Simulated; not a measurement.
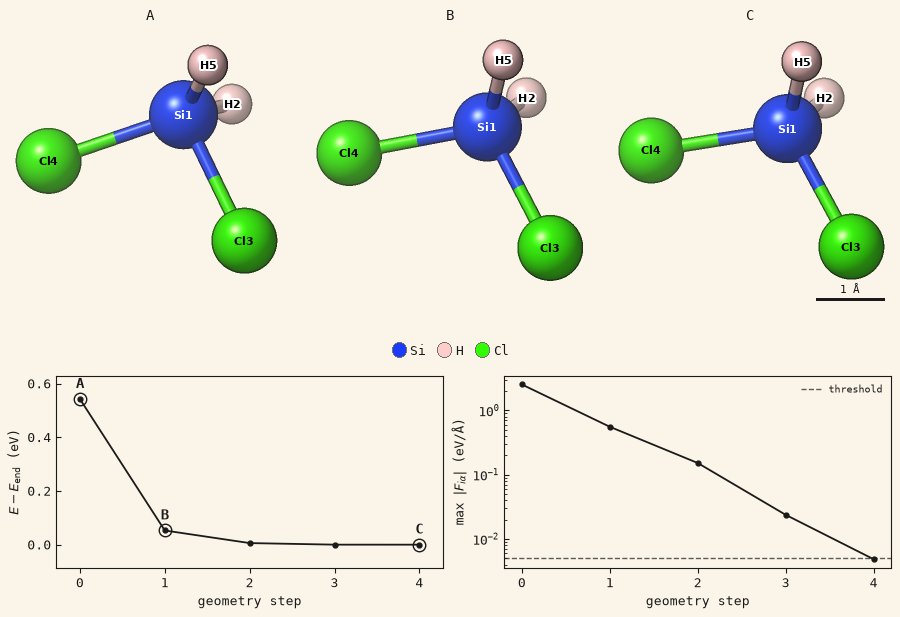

Frames of a relaxation of SiH2Cl2, marked on the history of the run. The picture is a ball-and-stick view, seen at a tilt.

It is one of the separated reactants of a reaction.

Method: RKS PBE0-D4/def2-TZVP.

Input file:
```yaml
crystal:
  periodic: [false, false, false]
  atoms:
    - {symbol: Si, position_ang: [-1.277149, -0.671687, -0.248794]}
    - {symbol: H, position_ang: [-0.666833, -1.203070, 0.987615]}
    - {symbol: Cl, position_ang: [-2.274854, -2.464677, -0.810182]}
    - {symbol: Cl, position_ang: [-0.008992, -0.530913, -1.917746]}
    - {symbol: H, position_ang: [-2.468129, 0.201074, -0.272872]}
basis:
  gaussian: {orbitals: def2-TZVP}
hamiltonian: {xc: pbe0, dispersion: d4}
relax: {f_tol: 0.005, max_steps: 200}
```

Run as
```bash
dft run in.yaml --threads 8 --pin off --events-out ev --progress --plain --max-ram 19148MiB
```

**What happens along the run?**

Over 4 geometry steps the energy falls by 0.542 eV. The largest force component goes from 2.5 to 0.0048 eV/Å. Si1 moves most after the best rigid fit: 0.22 Å. Largest moves by element: Si 0.22 Å, Cl 0.16 Å, H 0.15 Å. Near-neighbour distances that change, for instance: Si1–Cl3 2.127 → 2.041 Å, Si1–Cl4 2.101 → 2.040 Å. Among the angles between lasting bonds that change: Cl3–Si1–Cl4 97.5° → 110.1°, H2–Si1–Cl3 96.4° → 108.5°, Cl3–Si1–H5 96.6° → 108.5°. Cost: 7.5 s on 8 threads of Intel Xeon @ 2.50GHz, on a shared host. From step 0 to 1: Si1 moves most (0.19 Å), energy −0.490 eV. From step 1 to 4: H and Cl atoms move most (0.05 Å), energy −0.053 eV.

```csv
step,"E − E(0), eV","largest force component, eV/Å"
0,0.0000,2.5389
1,-0.4895,0.5577
2,-0.5365,0.1523
3,-0.5423,0.0238
4,-0.5424,0.0048
```
